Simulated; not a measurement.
Single-point calculation of Os

- system: Os (P6₃/mmc, 2 atoms in the cell)
- method: DFT, PBE, plane waves, PAW, no spin polarisation

Figures and captions count atoms from 1; the log counts them from 0 in places.

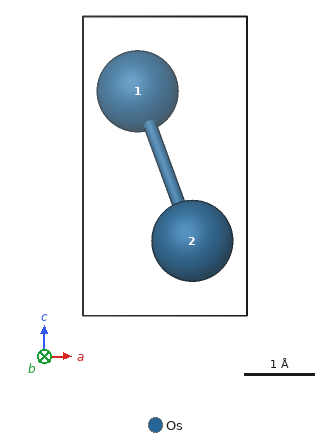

*The structure (ball-and-stick view of the cell of the calculation, along the b axis; atoms are numbered from 1 in the order of the input). An atom can appear more than once, as a periodic image.*

Near neighbours in the periodic cell (some may lie outside the picture): Os has 12 Os at 2.68 to 2.74 Å.

Results in brief

```csv
quantity,value
outcome,converged
space group (tolerance 0.01 Å),P6₃/mmc (194)
electrons treated,32
free energy,−22769.0820 eV
Fermi energy,25.878 eV
pressure,6.18 GPa
largest force (length of the vector),under 0.001 eV/Å
hardware,"4 threads of Arm Neoverse V1, 24 GiB of memory available, shared host"
wall time,1.9 s (CPU time 7 s)
peak memory,0.36 GiB
```

Notes

Settings chosen away from the usual ones: scf.n_extra_bands = 32, scf.eigensolver.kind = "davidson", basis.precision = "f64", scf.initial_density.chi_scale = 0.1. Spin–orbit coupling is left out, which matters for Os. The cell is under a pressure of 6.2 GPa at this level, so it is not at its equilibrium volume.

Input file
```yaml
crystal:
  lattice:
    - [2.740001367631, 0.0, 0.0]
    - [-1.370000683816, 2.372910790773, 0.0]
    - [0.0, 0.0, 4.3264621595]
  atoms:
    - { symbol: Os, position: [0.3333333333333, 0.6666666666667, 0.75] }
    - { symbol: Os, position: [0.6666666666667, 0.3333333333333, 0.25] }
basis:
  ecutwfc: 420
  ecutrho_ratio: 4
  precision: f64
kpoints:
  mp_grid: { grid: [14, 14, 8] }
hamiltonian:
  xc: pbe
scf:
  occupations: { method: gaussian, width: 0.05 }
  n_extra_bands: 32
  eigensolver: { kind: davidson }
  initial_density: { chi_scale: 0.1 }
output:
  forces: true
  stress: true
```

Command:
```bash
dft run input.yaml --threads 4 --pin off --max-ram 9216MiB --backend cpu --events-out ev --progress --plain --runs-dir out
```

The program's output
```
scf.n_extra_bands = 32 over 16 filled bands (N_el = 32.0): the run solves 48 bands
Engine: dft, aarch64-unknown-linux-gnu
Pseudopotentials: kind: paw
Pseudopotential: Os, paw, valence charge 16, recommended cutoff 420 eV (normal), Os.paw
Functional definition: PBE
  parameter kappa = 0.804
  parameter beta = 0.06672455060314922
  exchange = pbe_x(kappa = kappa, mu = beta*pi^2/3)
  correlation = pbe_c(beta = beta)
Crystal: 2 atoms, lattice volume = 28.130 Å³
Basis set: ecut = 420 eV, 561 PW (Γ), exchange–correlation on 40×40×60 points (8 copies of the dense FFT grid, shifted against one another)
Bands: 48, of which v1, the nominal top of the filled ones, is band 16 counted from 1 (15 counted from 0)
Symmetry: 24 space group operations
Space group: P63/mmc (ITA 194), of the structure as read, at distance tolerance 3.0e-5 Å
k-points: 120 of 1568
Non-local potential: Os, projectors of the file, l = 0: 3, l = 1: 2, l = 2: 2, l = 3: 1
PAW form: soft (Blöchl's): semilocal exchange-correlation on the pseudo side does not see the compensation charge
PAW one-centre angular grid: Os, 590 points (default); XC on 64 Gauss nodes
Initial density: superposition of atomic densities (chi_scale 0.1, normalization cell)
Initial wavefunctions: pseudopotential atomic-orbital guess
Functional: x = pbe(κ = 0.804, μ = 0.2195149727645171), c = pbe(β = 0.06672455060314922)
SCF iter   1: F=—  HF=-22769.379084 eV  |F-HF|=—  |Δ(HF+E_count)|=         —  Δρ=5.98e-2  dr2=8.76e-1  ethr=1.00e-1  ⟨swp⟩=5.0  Hψ=19698  notcnv=0
preconditioner: auto → none  [metal: Δε(μ)=0.017 eV  Ē_g=31.778 eV  σ=0.050 eV  W_gap=0.18  n_scr=8 (ndim 8)  ℏωp=28.0 eV  f_vac=0.000  D(μ)=1.69/eV (n_scr^D=22)  sad-step TF]
SCF iter   2: F=—  HF=-22769.180737 eV  |F-HF|=—  |Δ(HF+E_count)|=   1.98e-1  Δρ=3.63e-2  dr2=3.15e-1  ethr=2.74e-3  ⟨swp⟩=2.2  Hψ=11544  notcnv=0  defer=1
iter 3 solved again at ethr=9.34e-7 eV; its pass at ethr=9.84e-4 eV (dr2=2.99e-4 eV) is discarded
SCF iter   3: F=—  HF=-22769.082033 eV  |F-HF|=—  |Δ(HF+E_count)|=   9.87e-2  Δρ=1.75e-3  dr2=3.33e-4  ethr=9.34e-7  ⟨swp⟩=3.0  Hψ=22371  notcnv=0
SCF iter   4: F=—  HF=-22769.081931 eV  |F-HF|=—  |Δ(HF+E_count)|=   1.02e-4  Δρ=1.98e-4  dr2=7.79e-6  ethr=9.34e-7  ⟨swp⟩=2.0  Hψ=7703  notcnv=0
SCF iter   5: F=—  HF=-22769.081951 eV  |F-HF|=—  |Δ(HF+E_count)|=   2.00e-5  Δρ=4.88e-5  dr2=4.69e-7  ethr=2.44e-8  ⟨swp⟩=2.0  Hψ=7703  notcnv=0
SCF iter   6: F=-22769.081951 eV  HF=-22769.081951 eV  |F-HF|=1.11e-8  |Δ(HF+E_count)|=   1.85e-7  Δρ=7.97e-6  dr2=1.48e-8  ethr=1.46e-9  ⟨swp⟩=2.0  Hψ=7702  notcnv=0
SCF 1 converged in 6 iterations: F = -22769.081951 eV  dr2 = 1.48e-8
  Residual-converged pass: ⟨swp⟩=3.0  Hψ=8466  notcnv=0  max |occ|·‖R‖ = 6.7e-6 eV (tolerance 6.7e-6 eV)  dr2=1.50e-8  dr2_onsite=1.27e-9  max |Δocc| = 1.1e-8
  greatest PAW one-centre occupation: 1.000 electrons in one spin orbital (limit 2), on the Os atom at site 1 (counted from 0), in its partial waves of l = 0
SCF converged after 6 iterations
Free energy (F): -22769.081951 eV
Harris-Foulkes:  -22769.081951 eV  (|F-HF|=1.11e-8)
Internal energy: -22769.079298 eV  (E = F + TS)
E sigma→0 (E₀):  -22769.080625 eV
Entropy (-TS):   -0.002653 eV (-1.326 meV/atom)
Fermi energy:    25.877948 eV
--- Per-component energies (eV) ---
  E_band       = -134.646279
  E_kinetic    = 1124.333428
  E_local      = -1576.954761  (includes V_loc(G=0)·N_el)
  E_nonlocal   = -3.833862
  E_hartree    = 654.770201
  E_xc         = -533.884210
  E_vxc        = -568.766494  (∫ρ·V_xc dr)
  E_paw        = -18023.600458  (= ΣΔE_a)
  E_vpaw       = -418.958843  (= ΣTr[D̂ρ^β])
  E_aug_tail   = -0.000175  (compensation charges beyond the density's cutoff)
  E_ewald      = -4409.909462
  E_smearing   = -0.002653  (= −TS)
  E_closure    = -0.000000  (closes the sum)
  Σ components = -22769.081951   (vs F -22769.081951, Δ=0.00e0)
--- Forces (eV/Å), atoms counted from 1 ---
  atom   1  Os    -0.00000000     0.00000000     0.00000000
  atom   2  Os     0.00000000    -0.00000000     0.00000000
  max |Σ_I F_I| component: 1.85e-17 eV/Å
--- Stress (GPa, compression-positive) ---
        6.354489       0.000000       0.000000
        0.000000       6.354489       0.000000
        0.000000       0.000000       5.822134
  P = ⅓ Tr σ = 6.1770 GPa (61.770 kbar)
```
